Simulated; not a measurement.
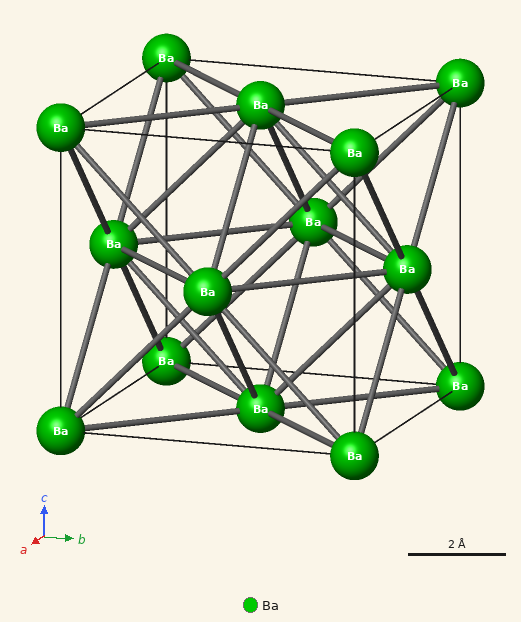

*The structure (ball-and-stick view of the cell 4 times as large as that of the calculation, set on its symmetry axes, seen slightly off an axis).*

**Ba: single-point calculation (part 1 of 2)**

Ba (Fm-3m, 1 atom in the cell), computed with DFT, r2SCAN, plane waves, PAW, spin-polarised.

The structure was built on a prototype by a generator; it need not be a known phase.

Input:
```yaml
crystal:
  lattice:
    - [0.0, 3.2326123118, 3.2326123118]
    - [3.2326123118, 0.0, 3.2326123118]
    - [3.2326123118, 3.2326123118, 0.0]
  atoms:
    - { symbol: Ba, position: [0.0, 0.0, 0.0], spin: -4.0 }
basis:
  ecutwfc: "14.7 Ry"
  ecutrho_ratio: 4
kpoints:
  mp_grid: { grid: [10, 10, 10] }
hamiltonian:
  xc: r2scan
scf:
  occupations: { method: gaussian, width: 0.05 }
output:
  forces: true
  stress: true
  write_density: true
  write_potential: true
  elf: true
  volumetric_format: npy
magnetization:
  spin_polarized: true
```

Run on 4 threads of AMD EPYC (Zen 3), 189 GiB of memory available, shared host.

Launch command:
```bash
dft run input.yaml --threads 4 --pin off --max-ram 9216MiB --backend cpu --events-out ev --progress --plain --runs-dir out
```

What the program printed:
```
Warning: basis.ecutwfc = 200.00368890801178 eV is below the records' recommended 500 eV, and the density's cutoff is lower with it unless basis.ecutrho_ratio is high enough to keep the records' density cutoff: compare with a run at a higher cutoff
Warning: basis.ecutrho_ratio = 4 (ecutrho = 800.0147556320471 eV) is below the records' recommended 2000 eV
Engine: dft, x86_64-unknown-linux-gnu
Pseudopotentials: kind: paw
Pseudopotential: Ba, paw, valence charge 10, recommended cutoff 500 eV (meta_gga), Ba.paw
Functional definition: r2SCAN
  parameter k0 = 0.174
  parameter k1 = 0.065
  parameter a1 = 4.9479
  exchange = r2scan_x(k0 = k0, k1 = k1, a1 = a1)
  correlation = r2scan_c
Crystal: 1 atoms, lattice volume = 67.560 Å³
Basis set: ecut = 200.00368890801178 eV, 411 PW (Γ), exchange–correlation on 96×96×96 points (64 copies of the dense FFT grid, shifted against one another)
Bands: 11, of which v1, the nominal top of the filled ones, is band 5 counted from 1 (4 counted from 0)
Symmetry: 48 space group operations
Space group: Fm-3m (ITA 225), of the structure as read, at distance tolerance 4.1e-5 Å
Magnetic group: BNS 225.116 (UNI 1618), of the structure as read, at distance tolerance 4.1e-5 Å
k-points: 47 of 1000
Non-local potential: Ba, projectors of the file, l = 0: 3, l = 1: 2, l = 2: 2, l = 3: 2
PAW form: soft (Blöchl's): semilocal exchange-correlation on the pseudo side does not see the compensation charge
PAW frozen core: Ba, regenerated for the run's functional (the file was generated under x = pbe(κ = 0.804, μ = 0.2195149727645171), c = pbe(β = 0.06672455060314922))
PAW one-centre angular grid: Ba, 302 points (default); XC on 160 Gauss nodes
Initial density: superposition of atomic densities (chi_scale 0.1, normalization cell)
Starting moments: Σ|m| = 4 μB on 1 of 1 site
Initial wavefunctions: pseudopotential atomic-orbital guess
Functional: x = r2scan, c = r2scan; τ floored in thin density (d = 2e-4 eV/Å³)
iter 1 solved again at ethr=3.68e-4 eV; its pass at ethr=3.10e-3 eV (dr2=3.68e-2 eV) is discarded
```

Cost: the run behind this needed 11 s (wall time) on 4 threads of AMD EPYC (Zen 3). The machine was shared with other jobs. The program was a development build.
